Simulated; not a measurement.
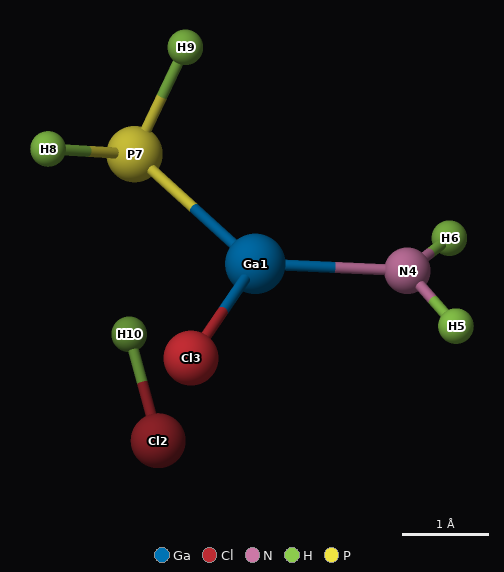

Starting structure of GaPNH5Cl2. The picture is a ball-and-stick view, seen at a tilt.

The run was meant to prepare an end point of a later path (reaction) calculation, from a guessed geometry; whether the relaxed structure still is that end point isn't judged here.

Method: RKS PBE0-D4/def2-SVP.

Input file:
```yaml
crystal:
  periodic: [false, false, false]
  atoms:
    - { symbol: Ga, position_ang: [0.076431, 0.650654, -0.279192] }
    - { symbol: Cl, position_ang: [-0.474672, -0.219848, 3.000362] }
    - { symbol: Cl, position_ang: [1.731101, -0.679173, -0.673935] }
    - { symbol: "N", position_ang: [-1.47847, 0.183894, -1.062049] }
    - { symbol: H, position_ang: [-1.596148, -0.718785, -1.508314] }
    - { symbol: H, position_ang: [-2.364054, 0.646885, -0.897946] }
    - { symbol: P, position_ang: [0.404437, 2.578838, 0.924824] }
    - { symbol: H, position_ang: [1.818892, 2.595986, 0.719689] }
    - { symbol: H, position_ang: [0.108142, 3.474692, -0.153094] }
    - { symbol: H, position_ang: [-0.42866, 1.112357, 2.929955] }
basis:
  gaussian: { orbitals: def2-SVP }
hamiltonian:
  xc: pbe0
  dispersion: d4
relax:
  f_tol: 0.03
  max_steps: 50
output:
  orbitals: {}
```

Launched with:
```bash
dft run input.yaml --threads 4 --pin off --max-ram 5120MiB --backend cpu --events-out ev --progress --plain --runs-dir out
```

### What does the optimiser find from here?

H8 moves most after the best rigid fit: 0.47 Å. Largest moves by element: H 0.47 Å, Cl 0.39 Å, P 0.16 Å, Ga 0.16 Å, N 0.09 Å. Near-neighbour distances that change, for instance: Ga1–Cl2 3.438 → 3.064 Å, Cl2–H10 1.335 → 1.297 Å, Ga1–P7 2.297 → 2.317 Å, P7–H8 1.429 → 1.425 Å. Bond angles that change, for instance: Cl3–Ga1–P7 120.2° → 117.9°. Among other motions, groups turn about Ga1–P7 by about 30°. Over 12 accepted moves (13 points after the start) the energy falls by 1.18 kcal/mol. Largest force component: 1.1 eV/Å at the start, 0.012 eV/Å at the end. The line search rejected the trial step at point 12 of the run, counted from 0. The forces were under the threshold at step 11 (counted from 0), but the run went on from there. The run took 36 s on 4 threads of Arm Neoverse V2 (shared host), peak memory 0.35 GiB.

Step by step:

| step | E − E(0), kcal/mol | largest force component, eV/Å | note |
| --- | --- | --- | --- |
| 0 | 0.00 | 1.0966 |  |
| 1 | -0.56 | 0.4824 |  |
| 2 | -0.59 | 0.3409 |  |
| 3 | -0.76 | 0.4255 |  |
| 4 | -0.82 | 0.3690 |  |
| 5 | -0.84 | 0.1183 |  |
| 6 | -0.92 | 0.2049 |  |
| 7 | -1.09 | 0.1101 |  |
| 8 | -1.12 | 0.0936 |  |
| 9 | -1.12 | 0.0344 |  |
| 10 | -1.16 | 0.0852 |  |
| 11 | -1.18 | 0.0110 |  |
| 12 | -1.18 | 0.0651 | rejected |
| 13 | -1.18 | 0.0124 |  |

The structure at the end:

```xyz
10

Ga    0.0876    0.6031   -0.1295
Cl   -0.6633   -0.2423    2.7186
Cl    1.6810   -0.8424   -0.3264
N    -1.4091    0.2419   -1.0742
H    -1.5951   -0.6907   -1.4241
H    -2.2592    0.7852   -0.9850
P     0.5586    2.5934    0.9598
H     1.8030    2.7969    0.2952
H    -0.1989    3.4206    0.0772
H    -0.2077    0.9598    2.8887
```

The end point in the same view:

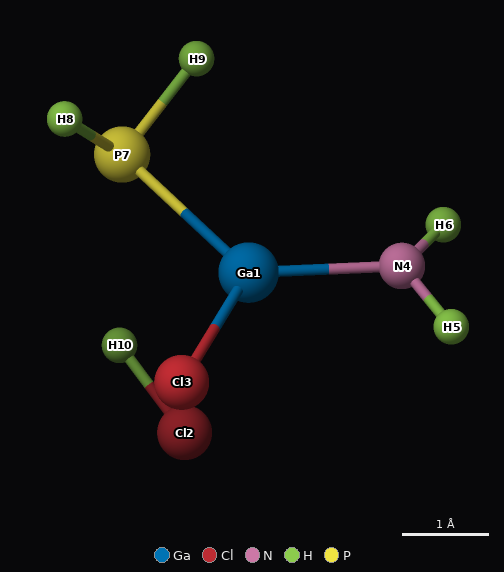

Limits of the set-up: the start holds two separate molecules, 2.6 Å apart at their closest, whose relative position is a soft coordinate.
